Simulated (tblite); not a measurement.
Run report: GaN, single-point calculation

- system: GaN (Fm-3m, 2 atoms in the cell)
- method: with the settings of its input (tblite 0.8.0)

The structure was built on a prototype by a generator. Some settings of this run were made unusual or wrong on purpose. The geometry comes from this level: r2SCAN.

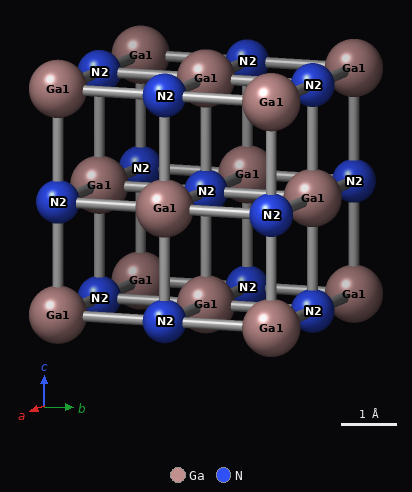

Figure 1. The structure as given in the input (ball-and-stick view of the cell 4 times as large as that of the calculation, set on its symmetry axes, seen slightly off an axis; atoms are numbered from 1 in the order of the input).

### What the run reported

- outcome: converged
- space group (tolerance 0.01 Å): Fm-3m (225)
- electrons treated: 8
- total energy: −117.8908 eV
- band gap: 0.03 eV
- pressure: 122.73 GPa
- hardware: 1 thread of AMD EPYC (Zen 3), 24 GiB of memory available, shared host
- wall time: 1.3 s
- peak memory: 0.093 GiB

Some settings of this run were drawn to be unusual or wrong. It converged; results that depend on the unusual settings are not reference values.

### Input file
```python
import json
from ase import Atoms
from ase.build import make_supercell
from ase.units import Bohr, GPa, Hartree
from tblite.interface import Calculator

atoms = Atoms(['Ga', 'N'],
              cell=[[0.0, 2.108515, 2.108515], [2.108515, 0.0, 2.108515], [2.108515, 2.108515, 0.0]],
              scaled_positions=[[0.0, -0.0, -0.0], [0.5, 0.5, 0.5]],
              pbc=True)
cluster = make_supercell(atoms, [[-1, 1, 1], [1, -1, 1], [1, 1, -1]])
calc = Calculator('GFN1-xTB', cluster.numbers, cluster.positions / Bohr, lattice=cluster.cell[:] / Bohr, periodic=cluster.pbc)
calc.set('temperature', 0.02 / Hartree)
calc.set('max-iter', 150)
res = calc.singlepoint()
levels = res.get('orbital-energies') * Hartree
nv = round(res.get('orbital-occupations').sum() / 2)
cells = len(cluster) // len(atoms)
out = {'energy_per_cell': res.get('energy') * Hartree / cells, 'homo': levels[nv - 1], 'lumo': levels[nv],
       'stress': (-res.get('virial') * Hartree / cluster.get_volume() / GPa).tolist(), 'charges': res.get('charges')[:len(atoms)].tolist(), 'electrons': 2 * nv / cells}
json.dump(out, open('results.json', 'w'))
for key, value in out.items():
    print(key, value)
```

Launch command:
```bash
python run.py
```

### The program's output
```
------------------------------------------------------------
  cycle        total energy    energy error   density error
------------------------------------------------------------
      1     -10.66900656320  -1.0637926E+01   1.2840619E+00
      2      1.276804396519   1.1945811E+01   1.6209356E+00
      3     -13.94548025444  -1.5222285E+01   8.4100546E-01
      4     -15.40923188620  -1.4637516E+00   7.7849602E-01
      5     -16.99352050549  -1.5842886E+00   3.5280617E-01
      6     -15.83923636935   1.1542841E+00   6.3355249E-01
      7     -15.22172920835   6.1750716E-01   7.3826208E-01
      8     -16.96199589610  -1.7402667E+00   3.4462075E-01
      9     -17.04595202713  -8.3956131E-02   2.9589608E-01
     10     -15.92040671233   1.1255453E+00   6.1351446E-01
     11     -16.96163532179  -1.0412286E+00   3.4031238E-01
     12     -17.30901437274  -3.4737905E-01   7.8290936E-02
     13     -17.15298716860   1.5602720E-01   2.2395355E-01
     14     -17.13044490731   2.2542261E-02   2.4735272E-01
     15     -17.04488970738   8.5555200E-02   2.8258079E-01
     16     -17.11323869979  -6.8348992E-02   2.5825453E-01
     17     -17.22799264408  -1.1475394E-01   1.7042945E-01
     18     -17.23549340397  -7.5007599E-03   1.6869117E-01
     19     -17.23488594159   6.0746238E-04   1.6464019E-01
     20     -17.25711182948  -2.2225888E-02   1.4780621E-01
     21     -17.28211178760  -2.4999958E-02   1.1706784E-01
     22     -17.32940805084  -4.7296263E-02   1.1433468E-02
     23     -17.30554574228   2.3862309E-02   8.4679249E-02
     24     -17.31542826846  -9.8825262E-03   6.4265496E-02
     25     -17.32507700097  -9.6487325E-03   3.6717374E-02
     26     -17.32507906784  -2.0668651E-06   3.6676788E-02
     27     -17.32727007081  -2.1910030E-03   2.6248305E-02
     28     -17.32877204187  -1.5019711E-03   1.5830736E-02
     29     -17.32940660829  -6.3456641E-04   7.9817294E-03
     30     -17.32954104614  -1.3443785E-04   4.9656178E-03
     31     -17.32962295329  -8.1907159E-05   3.3930423E-04
     32     -17.32960713356   1.5819739E-05   2.1809494E-03
     33     -17.32961932677  -1.2193216E-05   1.0846717E-03
     34     -17.32962283234  -3.5055680E-06   3.8198318E-04
     35     -17.32962330676  -4.7442069E-07   8.1181150E-05
     36     -17.32962332875  -2.1988633E-08   1.1098453E-05
------------------------------------------------------------

 total:                                   0.680 sec
energy_per_cell -117.89076751386241
homo -12.675765005910176
lumo -12.644898756213925
stress [[122.73467415114423, -2.2410359071645706e-10, 4.3964310429307917e-11], [-2.241035983487528e-10, 122.73467414354097, -3.393108228460757e-09], [4.396430619391744e-11, -3.393108229742119e-09, 122.7346741489481]]
charges [0.28831250096564265, -0.2883115567672989]
electrons 8.0
```
